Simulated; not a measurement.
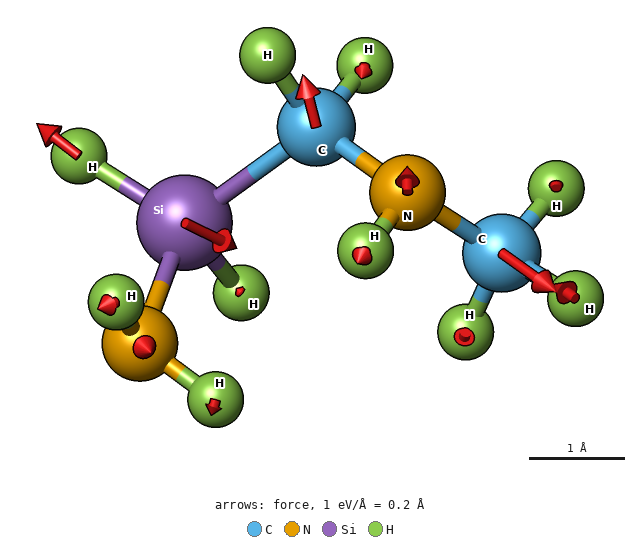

Starting geometry of C$_{2}$H$_{10}$N$_{2}$Si with the computed forces as red arrows. A ball-and-stick model, seen at a tilt.

The run was meant to prepare an end point of a later path (inversion) calculation, from a guessed geometry; whether the relaxed structure still is that end point isn't judged here.

Theory: RKS CAM-B3LYP/6-31G. (no spin polarisation; force threshold 0.015 eV/Å; at most 40 steps)

**What follows when this structure is relaxed?**

It isn't relaxed: the largest force vector, on a C atom, is 4.36 eV/Å. The final displacements have little in common with the starting forces (cosine between the two patterns 0.17). The atom that moves furthest after the best rigid fit is an H atom (1.00 Å). By element the largest moves are H 1.00 Å, N 0.27 Å, C 0.23 Å, Si 0.16 Å. Some distances before and after: H–Si 1.369 → 1.509 Å, C–H 1.173 → 1.093 Å, C–Si 1.872 → 1.925 Å, N–Si 1.718 → 1.766 Å. Bond angles that change, for instance: Si–N–H 106.4° → 123.6°, Si–N–H 109.9° → 121.8°, H–N–H 105.9° → 114.0°. Over 12 accepted moves (13 points after the start) the energy falls by 115.2 kJ/mol. Largest force component: 3.6 eV/Å at the start, 0.011 eV/Å at the end. The line search rejected the trial step at point 4 of the run, counted from 0. Cost: 3.2 min on 1 thread of AMD EPYC (Zen 3) (shared host), peak memory 0.21 GiB.
